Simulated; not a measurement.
# CH4ClSi with multiplicity 2: molecular dynamics

Aim: follow the molecule's vibrations and see whether its bonds hold. The start is relaxed first. Runs: 100 steps of 1 fs under a Nosé-Hoover thermostat at 200 K; 100 steps of 0.5 fs under a Nosé-Hoover thermostat at 400 K; 100 steps of 0.5 fs at constant energy, with velocities drawn for 1500 K. SMILES of the start: [CH2][SiH2]Cl.

Program: an electronic-structure code. Level of theory: UKS BLYP-D4/def2-SVPD. These are calculated values, not measurements.

## Step 1: The starting structure

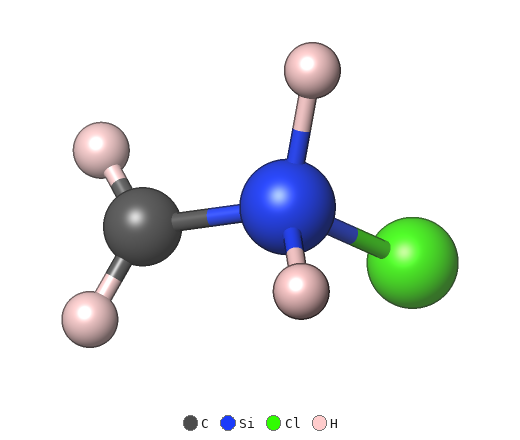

The starting structure, seen from a chosen angle (carbon dark grey, silicon blue, chlorine green, hydrogen pink).

Coordinates:

```xyz
7

C    -0.9151    0.0267   -0.5409
Si    0.6532    0.0816    0.2301
Cl    0.4600   -1.3805    1.6303
H    -1.0691   -0.5729   -1.3964
H    -1.7534    0.6776   -0.1651
H     0.9280    1.3880    0.9117
H     1.7576   -0.2885   -0.7154
```

## Step 2: Relaxing the start

input.yaml reads:

```yaml
crystal:
  periodic: [false, false, false]
  atoms:
    - { symbol: C, position_ang: [-0.9151, 0.0267, -0.5409] }
    - { symbol: Si, position_ang: [0.6532, 0.0816, 0.2301] }
    - { symbol: Cl, position_ang: [0.46, -1.3805, 1.6303] }
    - { symbol: H, position_ang: [-1.0691, -0.5729, -1.3964] }
    - { symbol: H, position_ang: [-1.7534, 0.6776, -0.1651] }
    - { symbol: H, position_ang: [0.928, 1.388, 0.9117] }
    - { symbol: H, position_ang: [1.7576, -0.2885, -0.7154] }
magnetization:
  spin_polarized: true
  initial_magnetization: 1
basis:
  gaussian: { orbitals: def2-SVPD }
hamiltonian:
  xc: blyp
  dispersion: d4
relax:
  f_tol: 0.02
  max_steps: 40
```

Run with:

```
$ dft run input.yaml --threads 2 --pin off --max-ram 3072MiB --backend cpu --events-out ev --progress --plain --runs-dir out
```

The log of the run (excerpt; [...] marks lines left out):

```text
Warning: RAYON_NUM_THREADS=2 ignored (pool sized by the plan → 2); use --threads N
[...]
Functional definition: BLYP
[...]
929 factors; their error is unknown
[...]
mean field -21493.85034621 eV, -789.8844311682 hartree, gradient 2.3e-5 eV, S^2 0.752666; 0 other end points of the search recorded, 0 dependent functions left out
[...]
reference -21493.85068515 eV, -789.8844436238 hartree; 21, 20 occupied and 82, 83 virtual orbitals, 929 factors
relax step   1: F+E_penalty+E_count = -21494.15444612 eV  Δ(F+E_penalty+E_count) = +0.000e0 eV  max|allowed force component| = 2.169e0 eV/Å  Δτ_max = 0.0000 Å  (32 SCF iters, accepted)
[...]
relax step   4: F+E_penalty+E_count = -21494.48454473 eV  Δ(F+E_penalty+E_count) = -2.062e-2 eV  max|allowed force component| = 3.450e-1 eV/Å  Δτ_max = 0.0183 Å  (33 SCF iters, accepted)
[...]
relax step   5: F+E_penalty+E_count = -21494.48822650 eV  Δ(F+E_penalty+E_count) = -3.682e-3 eV  max|allowed force component| = 1.743e-2 eV/Å  Δτ_max = 0.0199 Å  (33 SCF iters, accepted)
929 factors; their error is unknown
[...]
mean field -21494.19844697 eV, -789.8972236351 hartree, gradient 7.7e-6 eV, S^2 0.752831; 1 other end points of the search recorded, 0 dependent functions left out
[...]
reference -21494.19878724 eV, -789.8972361400 hartree; 21, 20 occupied and 82, 83 virtual orbitals, 929 factors
Total energy: -21494.48856677 eV, -789.9078853412 hartree
Atom 0 at    -0.964588     0.094579    -0.613778 Å, force    -0.012754    -0.005874     0.002550 eV/Å
Atom 1 at     0.671117     0.070691     0.251164 Å, force     0.015316     0.005319    -0.003379 eV/Å
Atom 2 at     0.617662    -1.420369     1.772006 Å, force     0.007562    -0.011766     0.017432 eV/Å
Atom 3 at    -1.175944    -0.538487    -1.488465 Å, force    -0.007324     0.009795    -0.001306 eV/Å
Atom 4 at    -1.820439     0.671019    -0.232556 Å, force    -0.009720     0.004554    -0.013537 eV/Å
Atom 5 at     0.955992     1.363215     0.940283 Å, force    -0.006945     0.006991     0.008196 eV/Å
Atom 6 at     1.777400    -0.308647    -0.674354 Å, force     0.013865    -0.009019    -0.009956 eV/Å
Dipole moment:    -0.141580     0.238754    -0.320264 e Å
```

Run time: 29 s. Hardware: 2 threads of Arm Neoverse N1, shared host; peak memory 0.15 GiB.

Step by step:

```csv
step,energy from step 1 (eV),largest force component (eV/Å)
1,0.0000,2.1694
2,-0.2446,1.5771
3,-0.3095,0.6956
4,-0.3301,0.3450
5,-0.3338,0.0174
```

Step 1 is the start.

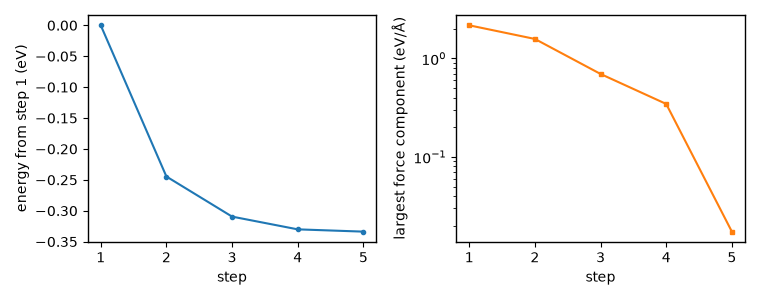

Energy and largest force along the relaxation.

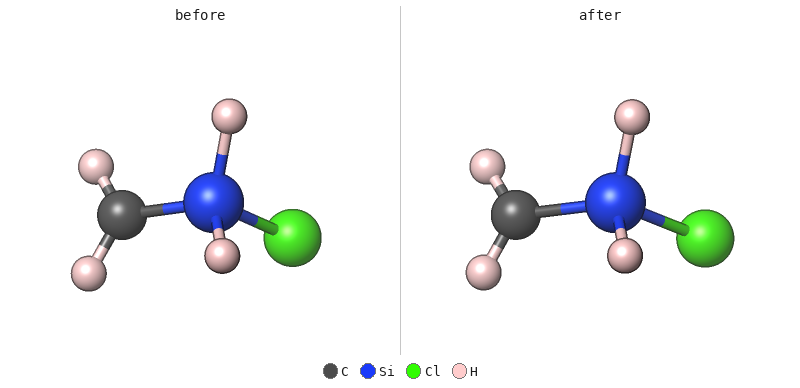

The structure before (left) and after (right), drawn at the same scale.

After: Bond lengths: C1–Si2 1.850 Å, Si2–Cl3 2.131 Å, C1–H4 1.100 Å, C1–H5 1.100 Å, Si2–H6 1.492 Å, Si2–H7 1.491 Å. Angles: C1–Si2–Cl3 108.7°, C1–Si2–H6 111.9°, C1–Si2–H7 111.6°, Cl3–Si2–H6 106.3°, Cl3–Si2–H7 106.5°, H6–Si2–H7 111.4°, Si2–C1–H4 122.3°, Si2–C1–H5 122.2°, H4–C1–H5 115.3°.

## Step 3: Run 1

100 steps of 1 fs under a Nosé-Hoover thermostat at 200 K, from the relaxed start.

input.yaml reads:

```yaml
crystal:
  periodic: [false, false, false]
  atoms:
    - { symbol: C, position_ang: [-0.964588, 0.094579, -0.613778] }
    - { symbol: Si, position_ang: [0.671117, 0.070691, 0.251164] }
    - { symbol: Cl, position_ang: [0.617662, -1.420369, 1.772006] }
    - { symbol: H, position_ang: [-1.175944, -0.538487, -1.488465] }
    - { symbol: H, position_ang: [-1.820439, 0.671019, -0.232556] }
    - { symbol: H, position_ang: [0.955992, 1.363215, 0.940283] }
    - { symbol: H, position_ang: [1.7774, -0.308647, -0.674354] }
magnetization:
  spin_polarized: true
  initial_magnetization: 1
basis:
  gaussian: { orbitals: def2-SVPD }
hamiltonian:
  xc: blyp
  dispersion: d4
md:
  timestep: 1.0
  n_steps: 100
  ensemble: nvt_nose_hoover
  temperature: 200.0
  initial_velocities: maxwell_boltzmann
  seed: 198748
```

Run with:

```
$ dft run input.yaml --threads 2 --pin off --max-ram 3072MiB --backend cpu --events-out ev --progress --plain --runs-dir out
```

The log of the run (excerpt; [...] marks lines left out):

```text
Warning: RAYON_NUM_THREADS=2 ignored (pool sized by the plan → 2); use --threads N
[...]
[... 1 set-up line as earlier in the session ...]
[...]
929 factors; their error is unknown
[...]
mean field -21494.19844175 eV, -789.8972234432 hartree, gradient 5.9e-5 eV, S^2 0.752831; 0 other end points of the search recorded, 0 dependent functions left out
[...]
reference -21494.19878277 eV, -789.8972359754 hartree; 21, 20 occupied and 82, 83 virtual orbitals, 929 factors
md step     0: t =     0.00 fs  T =   200.0 K  F+E_penalty+E_count = -21494.48822126 eV  E_kin = 0.129260 eV  conserved = -21494.35896126 eV  (30 SCF iters)
[...]
md step    12: t =    12.00 fs  T =    66.4 K  F+E_penalty+E_count = -21494.40024203 eV  E_kin = 0.042938 eV  conserved = -21494.35754705 eV  (34 SCF iters, 3 dispersion substeps)
[...]
md step    24: t =    24.00 fs  T =   120.8 K  F+E_penalty+E_count = -21494.43385767 eV  E_kin = 0.078066 eV  conserved = -21494.35719823 eV  (32 SCF iters, 3 dispersion substeps)
[...]
md step    36: t =    36.00 fs  T =   101.8 K  F+E_penalty+E_count = -21494.42018803 eV  E_kin = 0.065811 eV  conserved = -21494.35828934 eV  (32 SCF iters, 3 dispersion substeps)
[...]
md step    48: t =    48.00 fs  T =   110.6 K  F+E_penalty+E_count = -21494.42278272 eV  E_kin = 0.071512 eV  conserved = -21494.35821106 eV  (32 SCF iters, 3 dispersion substeps)
md step    49: t =    49.00 fs  T =    96.5 K  F+E_penalty+E_count = -21494.41241423 eV  E_kin = 0.062400 eV  conserved = -21494.35728782 eV  (32 SCF iters, 3 dispersion substeps)
md step    50: t =    50.00 fs  T =    91.0 K  F+E_penalty+E_count = -21494.40807132 eV  E_kin = 0.058797 eV  conserved = -21494.35685679 eV  (31 SCF iters, 3 dispersion substeps)
```

## Step 4: The log goes on: dynamics from the start

Output, continued (excerpt; [...] marks lines left out):

```text
md step    51: t =    51.00 fs  T =   102.5 K  F+E_penalty+E_count = -21494.41588284 eV  E_kin = 0.066251 eV  conserved = -21494.35754172 eV  (32 SCF iters, 3 dispersion substeps)
[...]
md step    63: t =    63.00 fs  T =   107.6 K  F+E_penalty+E_count = -21494.41597426 eV  E_kin = 0.069516 eV  conserved = -21494.35866036 eV  (32 SCF iters, 3 dispersion substeps)
[...]
md step    75: t =    75.00 fs  T =   156.7 K  F+E_penalty+E_count = -21494.43923386 eV  E_kin = 0.101251 eV  conserved = -21494.35744623 eV  (33 SCF iters, 3 dispersion substeps)
[...]
md step    87: t =    87.00 fs  T =    74.0 K  F+E_penalty+E_count = -21494.37653292 eV  E_kin = 0.047817 eV  conserved = -21494.35660979 eV  (32 SCF iters, 3 dispersion substeps)
[...]
md step    99: t =    99.00 fs  T =   158.3 K  F+E_penalty+E_count = -21494.42604063 eV  E_kin = 0.102327 eV  conserved = -21494.35850136 eV  (33 SCF iters, 3 dispersion substeps)
[...]
md step   100: t =   100.00 fs  T =   171.1 K  F+E_penalty+E_count = -21494.43323140 eV  E_kin = 0.110604 eV  conserved = -21494.35851209 eV  (33 SCF iters, 3 dispersion substeps)
Total energy: -21494.43357110 eV, -789.9058642875 hartree
Atom 0 at    -0.995351     0.123810    -0.651302 Å, force     0.710028     0.082762    -0.208003 eV/Å
Atom 1 at     0.669766     0.043446     0.235921 Å, force    -0.614890     0.016253    -0.039263 eV/Å
Atom 2 at     0.630475    -1.418942     1.802127 Å, force     0.031113     0.087121    -0.314027 eV/Å
Atom 3 at    -1.045379     0.134364    -1.762473 Å, force    -0.037401    -0.101657     0.366655 eV/Å
Atom 4 at    -1.937244     0.336857    -0.130541 Å, force    -0.074921    -0.072339     0.070526 eV/Å
Atom 5 at     0.890054     1.320636     0.982786 Å, force     0.118304     0.036830    -0.059590 eV/Å
Atom 6 at     1.783179    -0.244142    -0.732343 Å, force    -0.132233    -0.048970     0.183701 eV/Å
Dipole moment:    -0.111573     0.258117    -0.343031 e Å
```

It took 7.4 min on 2 threads of Arm Neoverse N1, shared host; peak memory 0.16 GiB.

## Step 5: Frames and traces

The trajectory, every 6 steps (energies from step 0):

```
time (fs)  T (K)  potential energy change (meV/atom)  conserved energy change (meV/atom)
      0.0    200                                 0.0                                0.00
      6.0    132                                 6.3                                0.07
     12.0     66                                12.6                                0.20
     18.0     61                                13.2                                0.28
     24.0    121                                 7.8                                0.25
     30.0    114                                 8.5                                0.21
     36.0    102                                 9.7                                0.10
     42.0     99                                10.1                                0.06
     48.0    111                                 9.3                                0.11
     54.0     91                                11.6                                0.22
     60.0     72                                13.7                                0.31
     66.0     86                                12.8                                0.32
     72.0    140                                 8.2                                0.22
     78.0    166                                 6.4                                0.07
     84.0    129                                10.3                                0.03
     90.0     81                                15.4                                0.16
     96.0     95                                14.6                                0.28
    100.0    171                                 7.9                                0.06
```

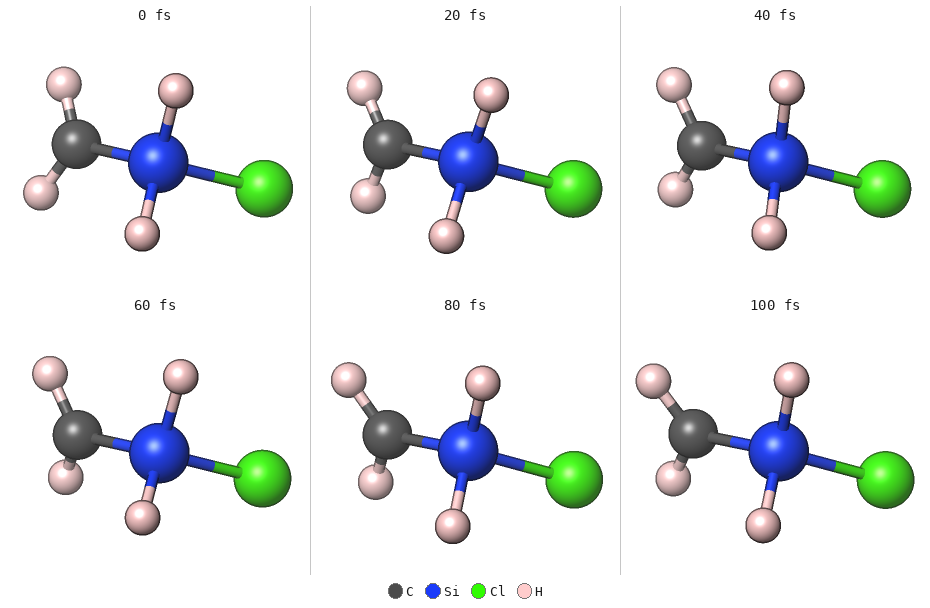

Six frames of the run, seen from a free direction. Sticks join atoms within a bonding distance in each frame.

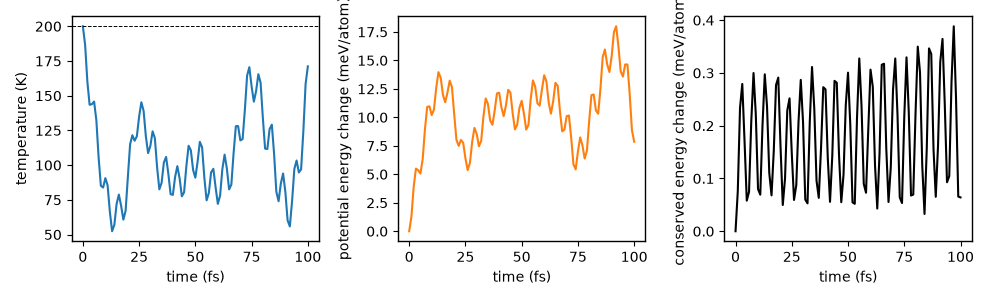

Traces against time; each panel has its own scale. The dashed line is the set temperature.

## Step 6: Frames from the trajectory

Extended XYZ, with forces in eV/Å:

```xyz
7
time_fs=12.0 T=66 dE=0.0880
C    -0.982    0.085   -0.622    0.256    0.404    1.371
Si    0.695    0.076    0.247   -0.451   -0.253   -0.519
Cl    0.607   -1.421    1.770    0.005    0.151    0.001
H    -1.309   -0.490   -1.476   -0.046   -0.323   -0.585
H    -1.810    0.519   -0.002    0.349   -0.136   -0.460
H     0.880    1.412    0.853    0.064    0.158    0.293
H     1.901   -0.279   -0.566   -0.179   -0.002   -0.099
7
time_fs=25.0 T=135 dE=0.0447
C    -0.960    0.059   -0.575   -0.480    0.385    0.600
Si    0.699    0.081    0.230   -0.079   -0.271    0.269
Cl    0.596   -1.415    1.768    0.112    0.053   -0.100
H    -1.213   -0.389   -1.532   -0.067   -0.164   -0.357
H    -1.831    0.438    0.027    0.495   -0.221   -0.444
H     0.864    1.358    0.966    0.168    0.165    0.029
H     1.872   -0.259   -0.637   -0.149    0.053    0.003
7
time_fs=38.0 T=94 dE=0.0742
C    -0.950    0.035   -0.538   -0.246    0.021   -1.388
Si    0.696    0.081    0.233    0.407   -0.022    0.508
Cl    0.590   -1.407    1.761    0.214   -0.119   -0.036
H    -1.043   -0.292   -1.609   -0.056    0.135    0.687
H    -1.875    0.374   -0.076   -0.287    0.035    0.218
H     1.036    1.315    1.009   -0.048    0.047   -0.158
H     1.744   -0.224   -0.792    0.016   -0.098    0.169
7
time_fs=50.0 T=91 dE=0.0801
C    -0.979    0.044   -0.562    0.890   -0.165   -1.137
Si    0.704    0.078    0.257   -0.349    0.196   -0.409
Cl    0.592   -1.404    1.754    0.161   -0.111    0.255
H    -1.038   -0.270   -1.647   -0.009    0.252    0.863
H    -1.928    0.237   -0.087   -0.583    0.148    0.379
H     1.160    1.374    0.889   -0.240   -0.248   -0.025
H     1.694   -0.326   -0.781    0.131   -0.072    0.073
7
time_fs=62.0 T=97 dE=0.0791
C    -0.983    0.076   -0.591    0.731   -0.317   -0.408
Si    0.698    0.073    0.260   -0.445   -0.062   -0.560
Cl    0.601   -1.405    1.757   -0.048   -0.081    0.438
H    -1.111   -0.244   -1.654    0.091    0.233    0.479
H    -1.902    0.127   -0.010   -0.369    0.152    0.186
H     1.085    1.397    0.851   -0.057   -0.142    0.054
H     1.751   -0.470   -0.638    0.097    0.217   -0.190
7
time_fs=75.0 T=157 dE=0.0490
C    -0.949    0.095   -0.599   -0.720    0.037    1.009
Si    0.674    0.059    0.233    0.518   -0.104    0.320
Cl    0.609   -1.410    1.777   -0.021   -0.003   -0.018
H    -1.135   -0.084   -1.641   -0.128   -0.121   -0.882
H    -1.861    0.186    0.043    0.375    0.024   -0.388
H     0.939    1.343    0.937    0.056    0.136    0.061
H     1.832   -0.309   -0.635   -0.080    0.032   -0.101
7
time_fs=88.0 T=87 dE=0.1026
C    -0.963    0.099   -0.617   -0.521    0.326    0.622
Si    0.674    0.045    0.221   -0.103    0.015    0.368
Cl    0.617   -1.415    1.798    0.157    0.026   -0.423
H    -1.096    0.113   -1.692   -0.045   -0.136   -0.591
H    -1.883    0.349   -0.037    0.387   -0.243   -0.219
H     0.838    1.288    1.009    0.147    0.309    0.082
H     1.801   -0.089   -0.756   -0.021   -0.297    0.161
7
time_fs=100.0 T=171 dE=0.0550
C    -0.995    0.124   -0.651    0.710    0.083   -0.208
Si    0.670    0.043    0.236   -0.615    0.016   -0.039
Cl    0.630   -1.419    1.802    0.031    0.087   -0.314
H    -1.045    0.134   -1.762   -0.037   -0.102    0.367
H    -1.937    0.337   -0.131   -0.075   -0.072    0.070
H     0.890    1.321    0.983    0.118    0.037   -0.060
H     1.783   -0.244   -0.732   -0.132   -0.049    0.184
```

On run 1: Against a set 200 K the second half averages 110 K with a spread of 30 K; 11 meV/atom has gone into potential energy, and a thermostat that acts over some 100 fs has not made it up in 100 fs. The conserved energy strays from its start by at most 0.39 meV/atom, 3.9 % of the mean kinetic energy, fair for a step of 1 fs. No bond forms or breaks.

## Step 7: Run 2

100 steps of 0.5 fs under a Nosé-Hoover thermostat at 400 K, starting from the last frame of an earlier run, with new velocities.

input.yaml reads:

```yaml
crystal:
  periodic: [false, false, false]
  atoms:
    - { symbol: C, position_ang: [-0.995351, 0.12381, -0.651302] }
    - { symbol: Si, position_ang: [0.669766, 0.043446, 0.235921] }
    - { symbol: Cl, position_ang: [0.630475, -1.418942, 1.802127] }
    - { symbol: H, position_ang: [-1.045379, 0.134364, -1.762473] }
    - { symbol: H, position_ang: [-1.937244, 0.336857, -0.130541] }
    - { symbol: H, position_ang: [0.890054, 1.320636, 0.982786] }
    - { symbol: H, position_ang: [1.783179, -0.244142, -0.732343] }
magnetization:
  spin_polarized: true
  initial_magnetization: 1
basis:
  gaussian: { orbitals: def2-SVPD }
hamiltonian:
  xc: blyp
  dispersion: d4
md:
  timestep: 0.5
  n_steps: 100
  ensemble: nvt_nose_hoover
  temperature: 400.0
  initial_velocities: maxwell_boltzmann
  seed: 545400
  nose_hoover: { tau: 50.0, chain_length: 5 }
```

Run with:

```
$ dft run input.yaml --threads 2 --pin off --max-ram 3072MiB --backend cpu --events-out ev --progress --plain --runs-dir out
```

The log of the run (excerpt; [...] marks lines left out):

```text
Warning: RAYON_NUM_THREADS=2 ignored (pool sized by the plan → 2); use --threads N
[...]
[... 1 set-up line as earlier in the session ...]
[...]
929 factors; their error is unknown
[...]
mean field -21494.14721063 eV, -789.8953407346 hartree, gradient 3.3e-5 eV, S^2 0.752990; 0 other end points of the search recorded, 0 dependent functions left out
[...]
reference -21494.14755198 eV, -789.8953532790 hartree; 21, 20 occupied and 82, 83 virtual orbitals, 929 factors
md step     0: t =     0.00 fs  T =   400.0 K  F+E_penalty+E_count = -21494.43322977 eV  E_kin = 0.258520 eV  conserved = -21494.17470977 eV  (32 SCF iters)
[...]
md step    12: t =     6.00 fs  T =   176.9 K  F+E_penalty+E_count = -21494.28804967 eV  E_kin = 0.114348 eV  conserved = -21494.17413780 eV  (32 SCF iters, 3 dispersion substeps)
[...]
md step    24: t =    12.00 fs  T =   121.8 K  F+E_penalty+E_count = -21494.25004436 eV  E_kin = 0.078741 eV  conserved = -21494.17363720 eV  (33 SCF iters, 3 dispersion substeps)
[...]
md step    36: t =    18.00 fs  T =   330.7 K  F+E_penalty+E_count = -21494.37897287 eV  E_kin = 0.213763 eV  conserved = -21494.17400946 eV  (31 SCF iters, 3 dispersion substeps)
[...]
md step    48: t =    24.00 fs  T =   266.3 K  F+E_penalty+E_count = -21494.32893040 eV  E_kin = 0.172113 eV  conserved = -21494.17408971 eV  (32 SCF iters, 3 dispersion substeps)
md step    49: t =    24.50 fs  T =   241.8 K  F+E_penalty+E_count = -21494.31235122 eV  E_kin = 0.156244 eV  conserved = -21494.17403951 eV  (32 SCF iters, 3 dispersion substeps)
md step    50: t =    25.00 fs  T =   216.2 K  F+E_penalty+E_count = -21494.29520075 eV  E_kin = 0.139731 eV  conserved = -21494.17401022 eV  (31 SCF iters, 3 dispersion substeps)
```

## Step 8: The output, continued: dynamics from the last frame of an earlier run

Output, continued (excerpt; [...] marks lines left out):

```text
md step    51: t =    25.50 fs  T =   190.5 K  F+E_penalty+E_count = -21494.27800286 eV  E_kin = 0.123106 eV  conserved = -21494.17399230 eV  (33 SCF iters, 3 dispersion substeps)
[...]
md step    63: t =    31.50 fs  T =   216.8 K  F+E_penalty+E_count = -21494.29015907 eV  E_kin = 0.140092 eV  conserved = -21494.17442517 eV  (30 SCF iters, 3 dispersion substeps)
[...]
md step    75: t =    37.50 fs  T =   387.9 K  F+E_penalty+E_count = -21494.38671456 eV  E_kin = 0.250725 eV  conserved = -21494.17430514 eV  (33 SCF iters, 3 dispersion substeps)
[...]
md step    87: t =    43.50 fs  T =   271.0 K  F+E_penalty+E_count = -21494.28917024 eV  E_kin = 0.175136 eV  conserved = -21494.17375522 eV  (32 SCF iters, 3 dispersion substeps)
[...]
md step    99: t =    49.50 fs  T =   168.8 K  F+E_penalty+E_count = -21494.20711087 eV  E_kin = 0.109081 eV  conserved = -21494.17369848 eV  (31 SCF iters, 3 dispersion substeps)
[...]
md step   100: t =    50.00 fs  T =   146.7 K  F+E_penalty+E_count = -21494.19167961 eV  E_kin = 0.094788 eV  conserved = -21494.17348588 eV  (31 SCF iters, 3 dispersion substeps)
Total energy: -21494.19201713 eV, -789.8969873429 hartree
Atom 0 at    -1.006652     0.130253    -0.658846 Å, force     1.287092    -0.122613     0.188505 eV/Å
Atom 1 at     0.689342     0.044821     0.240800 Å, force    -2.157530     1.383031     0.361096 eV/Å
Atom 2 at     0.624146    -1.424603     1.809934 Å, force     0.206357     0.483690    -0.533051 eV/Å
Atom 3 at    -1.072129     0.298890    -1.750124 Å, force     0.134359    -0.029970     0.160013 eV/Å
Atom 4 at    -1.955310     0.017452    -0.160913 Å, force    -0.696729    -0.061335     0.403734 eV/Å
Atom 5 at     0.948240     1.487245     0.803310 Å, force     0.008221    -1.091242     0.000377 eV/Å
Atom 6 at     1.581608    -0.171855    -0.855421 Å, force     1.218229    -0.561561    -0.580674 eV/Å
Dipole moment:    -0.049521     0.169939    -0.254699 e Å
```

It took 7.1 min on 2 threads of Arm Neoverse N1, shared host; peak memory 0.15 GiB.

(Continued in part 2 of 2.)
